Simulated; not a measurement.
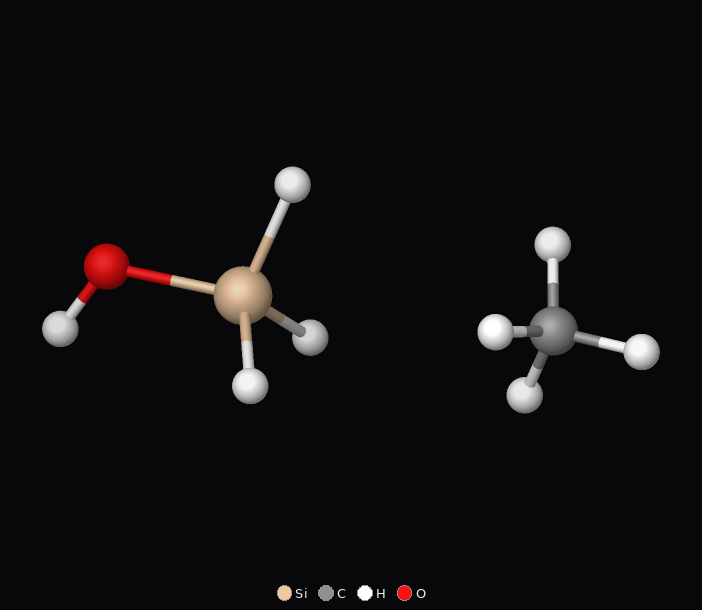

Every bond is drawn as one stick, whatever its order.

The computed structure is the end point of a PBE0-D4/def2-TZVP optimisation. No frequency run is at hand to confirm it as a minimum.

**Which formula does it have?**

CH8OSi, 11 atoms: 1 carbon, 8 hydrogen, 1 oxygen and 1 silicon. Judged by distances it falls into 2 fragments: H4OSi, CH4.

**How many bonds of each kind are drawn?**

4 C–H, 3 Si–H, 1 O–H, 1 O–Si. Sticks follow a distance rule.

Time and hardware: the PBE0-D4/def2-TZVP run behind this (11 atoms in its input) took 64 s of wall time on 4 threads of Intel Xeon at 2.5 GHz. The host was shared, so the time is rough. The program was a development build.
